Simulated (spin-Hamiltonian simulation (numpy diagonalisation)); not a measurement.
# Zeeman diagram of tetrahedral Co²⁺

Levels of a spin Hamiltonian for high-spin Co²⁺ in a tetrahedral site with the field along x. Spin S = 3/2; g = 2.2627, 2.2872 and 2.2878 along x, y and z; D = 70100 MHz.

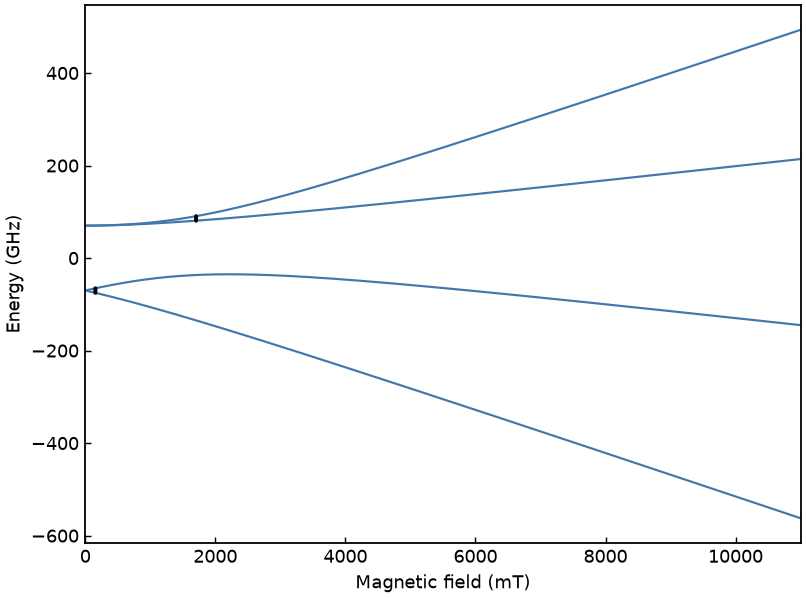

The diagram has 4 levels: 2S + 1 = 4 for the electron spin; the nucleus is left out. At zero field they fall into two groups, 140000 MHz apart. The splitting is the zero-field splitting of the electron spin. Short strokes mark the allowed transitions at 9.8 GHz: 154.9 mT and 1703.6 mT. Levels 2 and 3, counted from below, come closest at 1489 mT, where 117000 MHz still part them.

Unless a measurement is named, the values are calculated.
